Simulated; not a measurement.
## Swapping CH3 for NH2 on Si: the mean Si–N bond length

On one Si centre, n of the CH3 ligands are replaced by NH2. The mean Si–N bond length (to NH2) y in Å at PBE0-D4/def2-TZVP. The shapes are optimised at that level. Flexible molecules stand in one conformer. Programs: an electronic-structure code.

| molecule | n | y (Å) |
| --- | --- | --- |
| Si(CH3)3(NH2) | 1 | 1.730 |
| Si(CH3)2(NH2)2 | 2 | 1.720 |
| Si(CH3)(NH2)3 | 3 | ? |
| Si(NH2)4 | 4 | 1.717 |

**Question.** Fit y = c + s·n to the known rows and predict Si(CH3)(NH2)3.

**Answer.** 
1. Means of the 3 rows: n = 2.33333, y = 1.7223.
2. Σ(Δn)² = 4.6667, Σ(Δn·Δy) = -0.018333, so the slope is -0.018333/4.6667 = -0.0039285.
3. Intercept: 1.7223 − (-0.0039285) × 2.33333 = 1.7315. The largest residual of the fit is 0.0036.
4. Si(CH3)(NH2)3: 1.7315 + (-0.0039285) × 3 = 1.720 Å.

The run gave 1.719 Å, so the prediction is off by +0.001 Å, within the largest residual. The step per swap drifts from -0.010 to -0.002 Å.

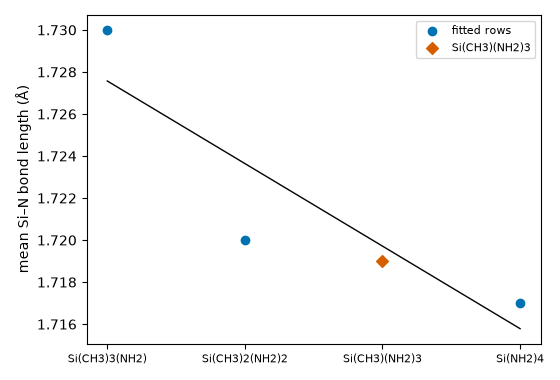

The fitted line, with the withheld member.

Time and hardware: 4 timed runs behind this (PBE0-D4/def2-TZVP vibrational analysis; inputs of 13 to 16 atoms) took 2.2 to 3.1 min of wall time each, on 4 to 8 threads of various Arm Neoverse and Intel Xeon processors. The hosts were shared, and the program was a development build.
